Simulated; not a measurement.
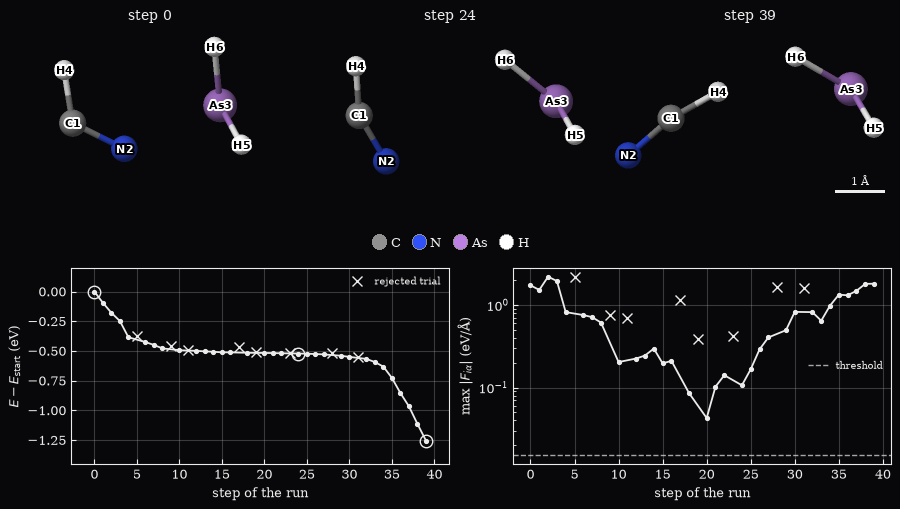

Frames of a relaxation of CH$_{3}$AsN (charge −1), marked on the history of the run. A ball-and-stick model, seen face on.

The run was meant to prepare an end point of a later path (torsion) calculation, from a guessed geometry; whether the relaxed structure still is that end point isn't judged here.

Method: RKS PBE/def2-SVP.

The input:
```yaml
crystal:
  periodic: [false, false, false]
  atoms:
    - { symbol: C, position_ang: [-0.65925, -1.57834, -0.43376] }
    - { symbol: "N", position_ang: [-0.7542, -0.40882, -0.77315] }
    - { symbol: As, position_ang: [-0.16251, 1.40258, 0.30111] }
    - { symbol: H, position_ang: [-0.25702, -1.95627, 0.54487] }
    - { symbol: H, position_ang: [0.84515, 1.66188, -0.79985] }
    - { symbol: H, position_ang: [0.98783, 0.87897, 1.16077] }
total_charge: -1
basis:
  gaussian: { orbitals: def2-SVP }
hamiltonian:
  xc: pbe
relax:
  f_tol: 0.015
  max_steps: 40
output:
  orbitals: {}
```

Launched with:
```bash
dft run input.yaml --threads 1 --pin off --max-ram 2048MiB --backend cpu --events-out ev --progress --plain --runs-dir out
```

Describe the path.

Answer. The relaxation stopped without meeting its thresholds, so the last structure isn't shown to be converged. It used up its limit of 40 steps. The largest move after the best rigid fit is that of N2, 1.99 Å. By element the largest moves are N 1.99 Å, H 1.20 Å, As 0.73 Å, C 0.14 Å. Near-neighbour distances that change, for instance: N2–As3 2.188 → 4.807 Å, As3–H6 1.529 → 1.587 Å, As3–H5 1.515 → 1.560 Å, C1–N2 1.221 → 1.201 Å. Bond angles that change, for instance: N2–C1–H4 126.3° → 168.0°. Over 31 accepted moves (39 points after the start) the energy falls by 1.253 eV. The largest force component goes from 1.7 to 1.8 eV/Å. The line search rejected the trial steps at points 5, 9, 11, 17, 19, 23, 28, 31 of the run, counted from 0. The run took 69 s on 1 thread of Arm Neoverse V2, with other jobs on the host, peak memory 0.14 GiB. From step 0 to 24: N2 moves most (0.87 Å), energy −0.521 eV. From step 24 to 39: H4 moves most (1.42 Å), energy −0.732 eV.

| step | E − E(0), eV | largest force component, eV/Å | note |
| --- | --- | --- | --- |
| 0 | 0.0000 | 1.7420 |  |
| 1 | -0.0943 | 1.5316 |  |
| 2 | -0.1785 | 2.2178 |  |
| 3 | -0.2476 | 1.9640 |  |
| 4 | -0.3842 | 0.8235 |  |
| 5 | -0.3764 | 2.1684 | rejected |
| 6 | -0.4250 | 0.7587 |  |
| 7 | -0.4490 | 0.7154 |  |
| 8 | -0.4782 | 0.6148 |  |
| 9 | -0.4559 | 0.7614 | rejected |
| 10 | -0.4935 | 0.2039 |  |
| 12 | -0.4988 | 0.2250 |  |
| 13 | -0.5031 | 0.2449 |  |
| 15 | -0.5111 | 0.1965 |  |
| 16 | -0.5116 | 0.2108 |  |
| 18 | -0.5153 | 0.0855 |  |
| 19 | -0.5087 | 0.3880 | rejected |
| 21 | -0.5175 | 0.1024 |  |
| 22 | -0.5193 | 0.1411 |  |
| 24 | -0.5213 | 0.1065 |  |
| 25 | -0.5231 | 0.1668 |  |
| 27 | -0.5289 | 0.4059 |  |
| 28 | -0.5145 | 1.6457 | rejected |
| 30 | -0.5497 | 0.8292 |  |
| 31 | -0.5485 | 1.6182 | rejected |
| 33 | -0.5932 | 0.6470 |  |
| 34 | -0.6321 | 0.9875 |  |
| 36 | -0.8541 | 1.3183 |  |
| 37 | -0.9655 | 1.4942 |  |
| 39 | -1.2533 | 1.8230 |  |

Limits of the set-up: the basis has no diffuse functions, which an anion needs.
